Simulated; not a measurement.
# PtSe2 (model cell, started as rutile): from the cell to its phonons, part 2 of 2

Wanted: vibrations and spectra of PtSe2 (model cell, started as rutile); the cell is already relaxed. After the zone centre comes a 2×2×2 q mesh on a 6×6×12 k mesh.

DFT LDA, scalar-relativistic, plane waves, PAW.

So far. Step 2 (Modes at Γ): Before it was imposed, the acoustic sum rule was missed by 2.7e-5 eV/Å². Small misses are needed for a sound result but don't prove that mesh and cutoff are converged. The lowest optical mode is imaginary, 102.6i cm⁻¹, so the energy falls along it.

The structure was built from a prototype and need not be the compound's stable phase.

## (3) Response at finite wavevector

Stability and thermal properties need the whole zone. Linear response on a 2×2×2 q mesh gives force constants as far as a supercell of that size would.

input.yaml

```yaml
crystal:
  lattice:
    - [5.6340289577, 0.0, 0.0]
    - [0.0, 5.6340289577, 0.0]
    - [0.0, 0.0, 3.963005764]
  atoms:
    - { symbol: Pt, position: [0.0, 0.0, 0.0] }
    - { symbol: Pt, position: [0.5, 0.5, 0.5] }
    - { symbol: Se, position: [0.309871424, 0.309871424, 0.0] }
    - { symbol: Se, position: [0.690128576, 0.690128576, 0.0] }
    - { symbol: Se, position: [0.809871424, 0.190128576, 0.5] }
    - { symbol: Se, position: [0.190128576, 0.809871424, 0.5] }
kpoints:
  mp_grid: { grid: [6, 6, 12] }
hamiltonian:
  xc: lda
scf:
  occupations: { method: methfessel_paxton, width: 0.2 }
output:
  eigenvalues: true
phonons:
  method: dfpt
  qmesh: [2, 2, 2]
  temperatures: { t_max: 1000, t_step: 50 }
  qpath:
    path:
      - [[0.0, 0.0, 0.0], [0.0, 0.5, 0.0], [0.5, 0.5, 0.0], [0.0, 0.0, 0.0], [0.0, 0.0, 0.5], [0.0, 0.5, 0.5], [0.5, 0.5, 0.5], [0.0, 0.0, 0.5]]
      - [[0.0, 0.5, 0.0], [0.0, 0.5, 0.5]]
      - [[0.5, 0.5, 0.0], [0.5, 0.5, 0.5]]
    npoints: 10
```

Command:

```sh
$ dft run input.yaml --threads 8 --pin off --max-ram 14336MiB --backend cpu --events-out ev --progress --plain --runs-dir out
```

Numbers of over 12 decimals in the logs are rounded to 6 here.

The program printed:

```text
Warning: phonons: the dynamical matrix that this run interpolates holds no multipole term above the dipole-dipole one, and a site of this crystal is no centre of inversion, so its interpolated transverse optical and acoustic branches and sound speeds can stay off near Gamma, and the density of states and the thermodynamics with them. What a run solves at a wave vector of phonons.qpoints, Gamma apart, where the deck admits one, is free of this, and under fd what a larger phonons.supercell samples
[...]
Crystal: 6 atoms, lattice volume = 125.795 Å³
Basis set: ecut = 420 eV, 2457 PW (Γ), exchange–correlation on 80×80×60 points (8 copies of the dense FFT grid, shifted against one another)
Bands: 60, of which v1, the nominal top of the filled ones, is band 50 counted from 1 (49 counted from 0)
Symmetry: 16 space group operations
k-points: 70 of 432
[...]
SCF iter   1: F=—  HF=-46023.487678 eV  |F-HF|=—  |Δ(HF+E_count)|=         —  Δρ=7.64e-3  dr2=5.16e-2  ethr=1.77e-3  ⟨swp⟩=5.6  Hψ=14322  notcnv=0  defer=1
[...]
SCF iter  11: F=-46023.475070 eV  HF=-46023.475070 eV  |F-HF|=1.46e-11  |Δ(HF+E_count)|=    0.00e0  S|Δr|=    0.00e0  Δρ=2.23e-8  dr2=5.72e-13  ethr=1.00e-12  ⟨swp⟩=9.4  Hψ=19517  notcnv=0
SCF 1 converged in 11 iterations: F = -46023.475070 eV  dr2 = 5.72e-13
[...]
iter 1 solved again at ethr=1.64e-7 eV; its pass at ethr=3.10e-3 eV (dr2=1.64e-4 eV) is discarded
SCF iter   1: F=—  HF=-46023.475070 eV  |F-HF|=—  |Δ(HF+E_count)|=         —  Δρ=6.64e-7  dr2=4.98e-10  ethr=1.64e-7  ⟨swp⟩=3.0  Hψ=23695  notcnv=0
eigensolver tolerance schedule: the retry pair's looser diagonalisation over-reported the residual by 329096.18 of it (diagonalisation noise at an unbounded share of the residual, at the tolerance the schedule requests for it); recorded, not acted on — ethr = c·dr2/N_el stays at c = 1.0e-1
[...]
SCF iter   2: F=—  HF=-46023.475070 eV  |F-HF|=—  |Δ(HF+E_count)|=   7.57e-7  S|Δr|=    0.00e0  Δρ=8.20e-7  dr2=6.68e-10  ethr=1.00e-12  ⟨swp⟩=4.0  Hψ=12065  notcnv=0
[...]
SCF iter   8: F=-46023.475070 eV  HF=-46023.475070 eV  |F-HF|=7.28e-12  |Δ(HF+E_count)|=    0.00e0  S|Δr|=    0.00e0  Δρ=6.97e-8  dr2=5.57e-12  ethr=1.00e-12  ⟨swp⟩=2.0  Hψ=7602  notcnv=0
SCF 2 converged in 8 iterations: F = -46023.475070 eV  dr2 = 5.57e-12
phonons: the bands overlap, so this run is a metal and interpolates without the dipole-dipole term. If the crystal is really an insulator or semiconductor, its LO-TO splitting is missing
NSCF: frozen V_eff on 70 k-points
[...]
DFPT response loops at q = (0, 0, 0) (fractional): preconditioner auto → Kerker (q_TF=auto, 2.626 Å⁻¹) (partly filled bands, converged f_vac=0.032); β = 1.00, the filter's whole step (`scf.mixing.beta` (0.50) is not read by the response loops under this deck's `scf.mixing.preconditioner`; to damp them name `kerker` or `kerker_dos`, under which they read `scf.mixing.beta`, and type it under 1.00, their step now; both keys bind the ground state too); Broyden in place of MSR1
[...]
SCF converged after 11 iterations
[...]
Free energy (F): -46023.475070 eV
[...]
Internal energy: -46023.476566 eV  (E = F + TS)
E sigma→0 (E₀):  -46023.475444 eV
Entropy (-TS):   0.001496 eV (0.249 meV/atom)
Fermi energy:    11.752784 eV
[...]
--- Band table (eV; the first three rows and the last of 70) ---
  k-point 0: bands = [... 46 lower, 10.7517, 11.0967, 11.9979, 11.9979, 12.2803, 14.1352, 14.3318, 14.3318, ... 6 higher]
  k-point 1: bands = [... 46 lower, 10.4009, 11.0800, 11.9572, 11.9572, 12.1533, 13.9843, 13.9843, 14.0539, ... 6 higher]
  k-point 2: bands = [... 46 lower, 10.9079, 11.0320, 11.8067, 11.8067, 11.8285, 13.4582, 13.4582, 13.6640, ... 6 higher]
  k-point 69: bands = [... 46 lower, 11.4841, 11.4841, 11.6065, 11.6065, 12.6780, 12.6780, 12.7798, 12.7798, ... 6 higher]
--- Phonons (Γ-DFPT): 4 representative perturbations + reference (Σ response iterations 14) ---
  ASR residual: 2.485e-5 → 0.000e0 eV/Å²; symmetrization residual: 2.150e-5 eV/Å²
  ASR residual per site (eV/Å²): 2.49e-5 2.49e-5 1.46e-5 1.46e-5 1.46e-5 1.46e-5
[...]
--- Phonons (arbitrary-q DFPT): 6 irreducible q on the 2×2×2 mesh ---
  q = [0.0000, 0.0000, 0.0000] (star 1, of the zone-centre solve; hermiticity 2.83e-6, symmetrization 3.36e-12): -102.61 -102.61 -96.60 -89.36 -0.00 0.00 0.00 71.54 111.89 111.89 170.43 170.43 216.08 227.35 228.64 228.64 240.24 253.66
  q = [0.0000, 0.0000, -0.5000] (star 1, 4 solved perturbations in 462 linear systems a pass and spin channel, the states on 140 of 432 k-point pairs; hermiticity 1.48e-6, symmetrization 2.04e-12): -95.46 -95.46 -85.37 -85.37 62.47 62.47 71.78 71.78 126.76 126.76 191.71 191.71 202.33 202.33 203.12 203.12 247.76 247.76
  q = [0.0000, -0.5000, 0.0000] (star 2, 6 solved perturbations on 140 of 432 k-point pairs; hermiticity 2.55e-6, symmetrization 2.56e-13): -110.22 -110.22 -104.36 -104.36 42.55 42.55 73.32 73.32 81.64 81.64 175.13 175.13 217.65 217.65 229.65 229.65 243.67 243.67
[...]
sum rule: each row above includes the acoustic sum rule's correction from the zone centre's row sums; it moved no ω² by more than (0.24 cm⁻¹)²
  mesh force constants: q→R imaginary residual 7.93e-18; ASR residual 2.485e-5 → 0.000e0 eV/Å²; symmetrization residual 9.770e-15 eV/Å²
  interpolated dispersion: 93 rows × 18 modes
  density of states and harmonic sums: on the 12×12×16 q-mesh, interpolated from the force constants of a 2×2×2 supercell (no non-analytic term)
  largest difference from the sums on the solved wave vectors: F 1.62e-1 eV, S 2.10e-4 and C_V 4.82e-5 eV/K
  zero-point energy: 0.134735 eV/cell   skipped modes (ω ≤ 0): 1037, of them read as no rigid motion or as one in doubt: 1034 (4.067e0 modes/cell left out, lowest -110.22 cm⁻¹)   left out of the sums: 2.26e-1 of the cell's modes: C_V's classical limit lies that fraction below 3 k_B per atom; for a crystal, a wire or a layer, F and S can be off by more, and a phonons.interpolated_qmesh denser along its periods is the remedy for the sampling
```

Run time: 14 min. Hardware: 8 threads of Arm Neoverse N1, shared host; peak memory 3 GiB.

Numbers from this step:

```
sum-rule residual before enforcement                    : 2.49e-5 eV/Å²
lowest frequency on the path                            : -110.2 cm⁻¹
highest frequency on the path or at a solved wavevector : 253.7 cm⁻¹
lowest mode on the q mesh (acoustic modes at Γ apart)   : -110.2 cm⁻¹
```

Frequencies (cm⁻¹) solved at each irreducible wavevector; negative means imaginary. Frequencies by wavevector, by row:

| q in reciprocal lattice units | star | mode 1 | mode 2 | mode 3 | mode 4 | mode 16 | mode 17 | mode 18 |
| --- | --- | --- | --- | --- | --- | --- | --- | --- |
| 0 0 0 | 1 | -102.6 | -102.6 | -96.6 | -89.4 | 228.6 | 240.2 | 253.7 |
| 0 0 -0.5 | 1 | -95.5 | -95.5 | -85.4 | -85.4 | 203.1 | 247.8 | 247.8 |
| 0 -0.5 0 | 2 | -110.2 | -110.2 | -104.4 | -104.4 | 229.7 | 243.7 | 243.7 |
| 0 -0.5 -0.5 | 2 | -102.8 | -102.8 | -96.2 | -96.2 | 219.3 | 246.1 | 246.1 |
| -0.5 -0.5 0 | 1 | -109.6 | -109.6 | -96.6 | -96.6 | 236.2 | 237.5 | 237.5 |
| -0.5 -0.5 -0.5 | 1 | -103.1 | -103.1 | -95.3 | -95.3 | 206 | 252.5 | 252.5 |

Interpolated from a 2×2×2 q mesh, rough between the solved points. The phonon branches at the labelled points (cm⁻¹):

| point | branch 1 | branch 2 | branch 3 | branch 4 | branch 15 | branch 16 | branch 17 | branch 18 |
| --- | --- | --- | --- | --- | --- | --- | --- | --- |
| Γ | -103 | -103 | -97 | -89 | 229 | 229 | 240 | 254 |
| X | -110 | -110 | -104 | -104 | 230 | 230 | 244 | 244 |
| M | -110 | -110 | -97 | -97 | 236 | 236 | 238 | 238 |
| Γ | -103 | -103 | -97 | -89 | 229 | 229 | 240 | 254 |
| Z | -96 | -96 | -85 | -85 | 203 | 203 | 248 | 248 |
| R | -103 | -103 | -96 | -96 | 219 | 219 | 246 | 246 |
| A | -103 | -103 | -95 | -95 | 206 | 206 | 252 | 252 |
| Z | -96 | -96 | -85 | -85 | 203 | 203 | 248 | 248 |
| jump to X | -110 | -110 | -104 | -104 | 230 | 230 | 244 | 244 |
| R | -103 | -103 | -96 | -96 | 219 | 219 | 246 | 246 |
| jump to M | -110 | -110 | -97 | -97 | 236 | 236 | 238 | 238 |
| A | -103 | -103 | -95 | -95 | 206 | 206 | 252 | 252 |

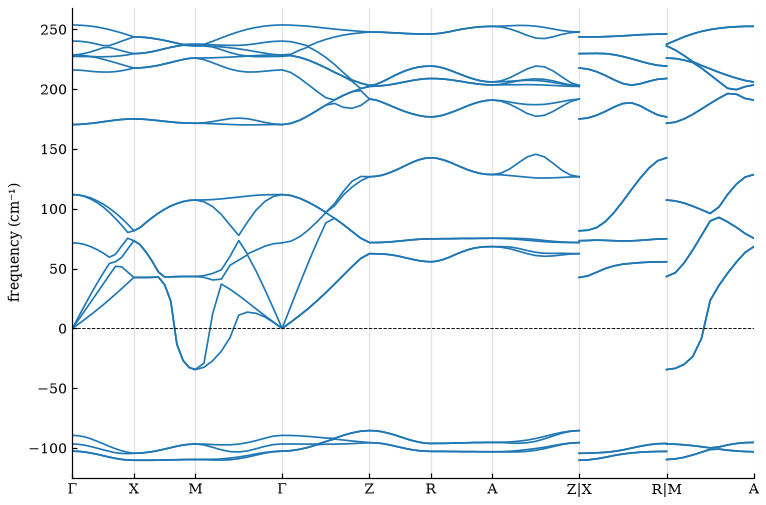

Phonon branches along the path.

The phonon density of states has structure finer than the step of the table below, so its rows give means over 20 cm⁻¹, whole bins alone (the curve runs from -112 to 252 cm⁻¹). Peaks (cm⁻¹: height): -102.5: 0.337, 57.5: 0.0913, 72.5: 0.107, 102.5: 0.0754, 182.5: 0.102, 207.5: 0.124, 247.5: 0.163.

Tetrahedra on a 12×12×16 mesh, mean over bins of 5 cm-1. Interpolated from a 2×2×2 q mesh, rough between the solved points. The phonon density of states by wavenumber; means over each step:

| wavenumber (cm⁻¹) | phonon density of states (1/cm⁻¹/cell) |
| --- | --- |
| -100 | 0.185 |
| -80 | 0.00730 |
| -60 | 0 |
| -40 | 2.0e-4 |
| -20 | 0.00185 |
| 0 | 0.00294 |
| 20 | 0.0163 |
| 40 | 0.0441 |
| 60 | 0.0673 |
| 80 | 0.0722 |
| 100 | 0.0522 |
| 120 | 0.0294 |
| 140 | 0.0135 |
| 160 | 0.00313 |
| 180 | 0.0786 |
| 200 | 0.0822 |
| 220 | 0.113 |
| 240 | 0.0995 |

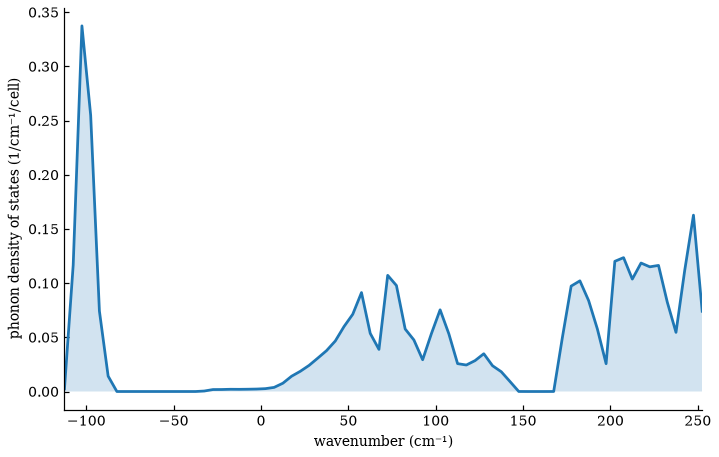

Phonon density of states against wavenumber.

The partial phonon density of states has structure finer than the step of the table below, so its rows give means over 20 cm⁻¹, whole bins alone (the curve runs from -120 to 271 cm⁻¹). Peaks (cm⁻¹: height): Pt -103.0: 0.0213, 57.1: 0.0639, 74.3: 0.0863, 101.4: 0.0539, 123.5: 0.0257, 227.0: 0.0262; Se -100.5: 0.284, 180.2: 0.0919, 204.8: 0.101, 246.6: 0.131.

Phonopy on the run's constants, 11x11x15 mesh, Gaussian sigma 2.8 cm-1. Interpolated from a 2×2×2 q mesh, rough between the solved points. The partial phonon density of states by wavenumber; means over each step; values in 1/cm⁻¹/cell:

| wavenumber (cm⁻¹) | Pt | Se |
| --- | --- | --- |
| -100 | 0.0132 | 0.172 |
| -80 | 3.9e-4 | 0.00658 |
| -60 | 0 | 0 |
| -40 | 2.6e-4 | 1.0e-4 |
| -20 | 0.00162 | 6.9e-4 |
| 0 | 0.00135 | 7.1e-4 |
| 20 | 0.0103 | 0.00621 |
| 40 | 0.0296 | 0.0142 |
| 60 | 0.0497 | 0.0164 |
| 80 | 0.0574 | 0.0155 |
| 100 | 0.0434 | 0.00991 |
| 120 | 0.0229 | 0.00575 |
| 140 | 0.0121 | 0.00186 |
| 160 | 5.5e-5 | 0.00274 |
| 180 | 0.00380 | 0.0749 |
| 200 | 0.0142 | 0.0691 |
| 220 | 0.0214 | 0.0899 |
| 240 | 0.0154 | 0.0852 |
| 260 | 0.00158 | 0.0217 |

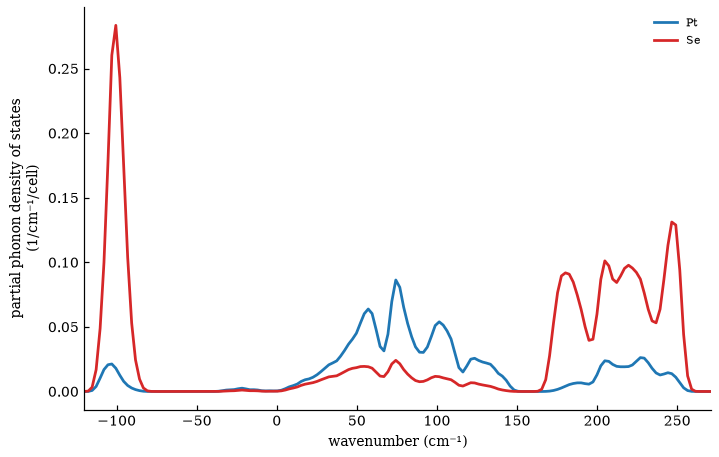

Partial phonon density of states, plotted against wavenumber.

Symmetry leaves 6 wavevectors to solve. The lowest mode among them, the acoustic zeros apart, lies at q = (0, -0.5, 0) and is imaginary, 110.2i cm⁻¹, so the energy falls along it.

## (4) Results

| Quantity | Value |
| --- | --- |
| space group (within 0.01 Å) | P4_2/mnm |
| volume per atom | 21.0 Å³ |
| electronic character | no gap on this mesh |
| highest optical mode at the zone centre (no LO-TO term) | 254 cm⁻¹ |
| lowest optical zone-centre mode | -103 cm⁻¹ |
| lowest mode on the q mesh (acoustic modes at Γ apart) | -110 cm⁻¹ |
| highest frequency on the path or at a solved wavevector | 254 cm⁻¹ |
| imaginary modes on the 2×2×2 q mesh | yes |

Modes are clearly imaginary (beyond 10i cm⁻¹) at 6 of the 6 irreducible wavevectors, most at q = (0, -0.5, 0) (110.2i cm⁻¹), so this structure is not a minimum of the energy. The optical modes at Γ span -103 to 254 cm⁻¹ (negative means imaginary). The highest mode in this list at Γ, 253.7 cm⁻¹, is mostly motion of Se (100 % of the kinetic energy). The q mesh stands for a supercell only 7.9 Å across, so branches between the solved wavevectors are rough. With no gap, or one that is small against the smearing, the frequencies hang on the k mesh and the smearing, most of all near Kohn anomalies. A semilocal functional can close a gap that the real compound would have, so the metallic treatment may be an artefact of the level. Spin-orbit coupling is left out, which can matter for the heavy elements here. The starting cell was built on a prototype and not taken from a measurement, so the phase need not exist. These are harmonic frequencies at zero temperature: anharmonic shifts, linewidths and thermal expansion are left out.

[Logs are printed without paths, hosts, clocks, repeated set-up lines and the standing remarks that a program may print on its own settings, such as how far it seeks lower states.]

[Hosts, paths, dates, database ids (printed as entryN), source tags and the programs' standing remarks are cut or masked in the printed files.]
